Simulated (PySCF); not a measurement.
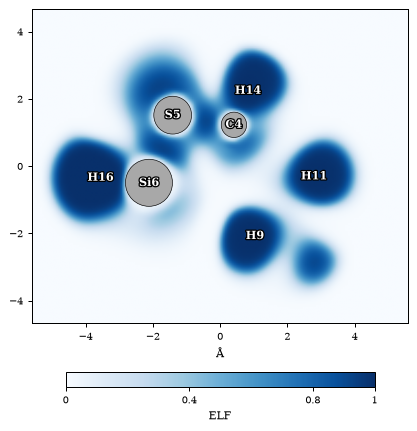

The picture shows: C3H11BSSi. Electron localisation function on the plane of atoms S5, Si6 and H16. Grey discs cover the atomic cores.

Geometry: GFN2-xTB.

All numbers below come from PySCF 2.14.0, PBE0/pcSseg-1, SCF density, gas phase, non-relativistic.

```xyz
17

C    -1.5999    1.2971    0.1353
C    -1.8367   -0.2240    0.1241
B    -0.5807   -0.9437   -0.5055
C     0.5037   -1.5791    0.4316
S     2.2260   -1.4991   -0.2236
Si    2.5205    0.6113   -0.2697
H    -1.4356    1.6665   -0.8742
H    -2.4615    1.8129    0.5536
H    -0.7264    1.5454    0.7351
H    -2.7415   -0.4139   -0.4564
H    -2.0389   -0.5411    1.1491
H    -0.4421   -0.9877   -1.6674
H     0.5285   -1.1783    1.4458
H     0.3150   -2.6519    0.5216
H     1.5345    1.2221   -1.1550
H     3.8849    0.7516   -0.7430
H     2.3431    1.1240    1.0875
```

**What does the map show?**

The section cuts through C, S, Si and H sites. C–S (1.84 Å): the ELF peaks at about 0.90 between the atoms, as expected for localised, covalent bonding. Si–S (2.13 Å): the ELF peaks at about 0.95 between the atoms: a covalent bond. C–H (1.09 Å): the ELF climbs to about 1 towards the hydrogen, as it does in any bond to H: a covalent bond by its length. Si–H (1.45 Å): the ELF climbs to about 1 towards the hydrogen. The ELF also peaks beside S5, away from the bonds: lone-pair regions.

Run time: the PBE0/pcSseg-1 NMR shielding run behind this (17 atoms in its input) took 32 s of wall time on one thread of Arm Neoverse V1, with a peak memory of 0.82 GiB. The host was shared, so the time is rough.
